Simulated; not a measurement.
**H5NPSi (SMILES [SiH3]N[PH]) (doublet): density, localisation and related maps**

| atom | x (Å) | y (Å) | z (Å) |
| --- | --- | --- | --- |
| N | 0.7122 | -0.5156 | -1.3953 |
| P | -0.4367 | -1.6054 | -0.7144 |
| Si | 1.0471 | 1.1459 | -0.9403 |
| H | -0.1679 | 1.9974 | -1.0938 |
| H | 1.4903 | 1.2320 | 0.4813 |
| H | 2.1285 | 1.6397 | -1.8394 |
| H | 1.2529 | -0.9145 | -2.1592 |
| H | -0.9287 | -0.6701 | 0.2591 |

Geometry: B3LYP-D3(BJ)/def2-SVP.

Method: isolated molecule in a Gaussian basis; Kohn-Sham density functional theory, functional PBE0.

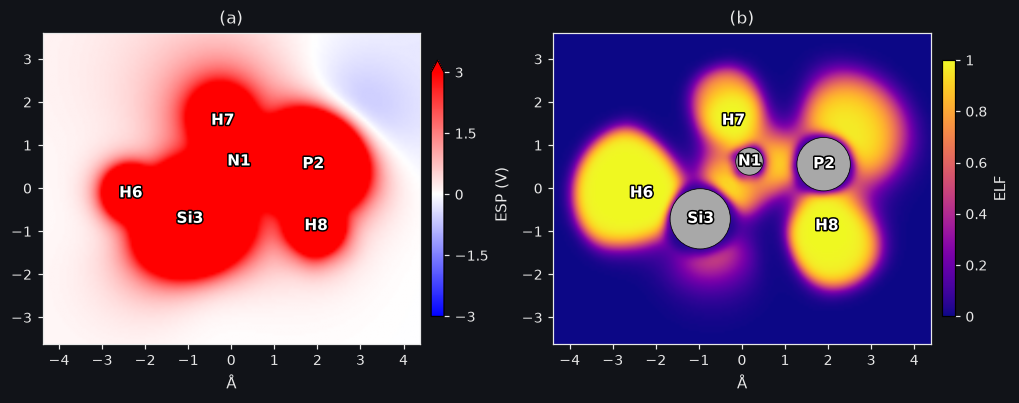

Figure 1. (a) electrostatic potential; (b) ELF on the plane of atoms N1, P2 and H8. Grey discs cover the atomic cores in the ELF map.

Read the bonding off the picture.

Answer. The section cuts through N, P, Si and H sites.
P–N (1.72 Å): the ELF peaks at about 0.90 between the atoms: a shared but strongly polarised pair.
Si–N (1.75 Å): the ELF peaks at about 0.90 between the atoms: a polar covalent bond.
N–H (1.02 Å): the ELF climbs to about 1 towards the hydrogen, as it does in any bond to H (a covalent bond by its length).
P–H (1.44 Å): the ELF climbs to about 1 towards the hydrogen.
Si–H (1.49 Å): the ELF climbs to about 1 towards the hydrogen.
The ELF also peaks beside P2, away from the bonds: non-bonding electrons, paired or unpaired.
In this plane, outside the dense part of the molecule, the potential is most negative (−0.6 V) near P2.

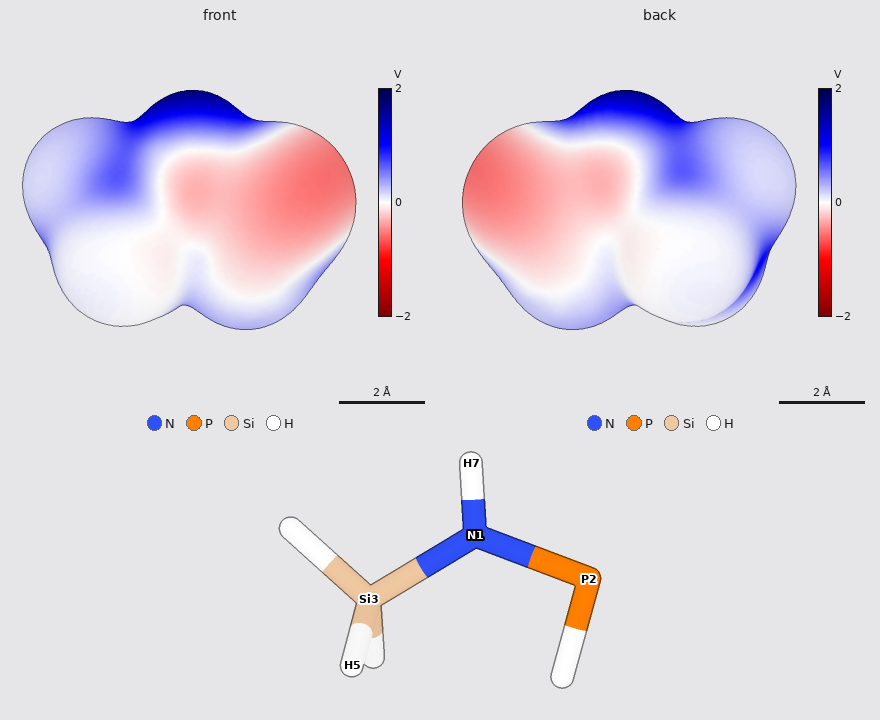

Figure 2. The molecular electrostatic potential painted on the density surface at 0.001 e/bohr³, seen from the front and from behind; red is negative and blue positive. The bare structure is drawn below in the same view.

Which sites attract a positive test charge, and which a negative one?

Answer. A positive charge is drawn to the negative regions and a negative charge to the positive ones. The most negative region (about −0.5 V) lies over P2, the most positive (about +1.7 V) over H7.

How polar is the molecule by this calculation?

Answer. Its dipole moment is 1.25 D.

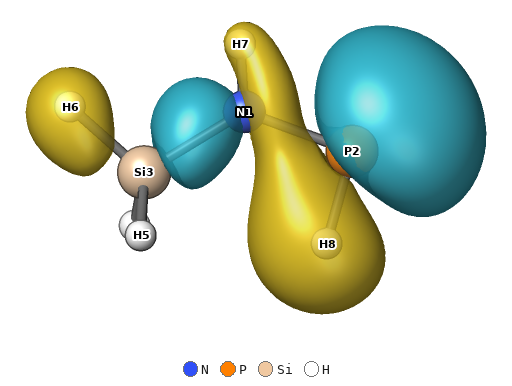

Figure 3. One frontier orbital at ±0.08 Å⁻³ᐟ² (yellow and cyan are the two phases), seen across its widest extent.

Which orbital is it: HOMO (β) or LUMO (β)?

Answer. The HOMO (β), at −8.05 eV. Its weight (Hirshfeld) is mainly on P2 (about 70 %), H8 (about 15 %) and N1 (about 10 %); largely a lone pair of P2.

The run behind this (8 atoms in its input) took 19 s on one thread of Intel Xeon at 2.5 GHz (Skylake/Cascade Lake). Launch command: `dft run input.yaml --threads 1 --pin off --max-ram 2610MiB --events-out events.jsonl --progress --plain --runs-dir runs`. The host was shared, so the time is rough. The program was a development build.
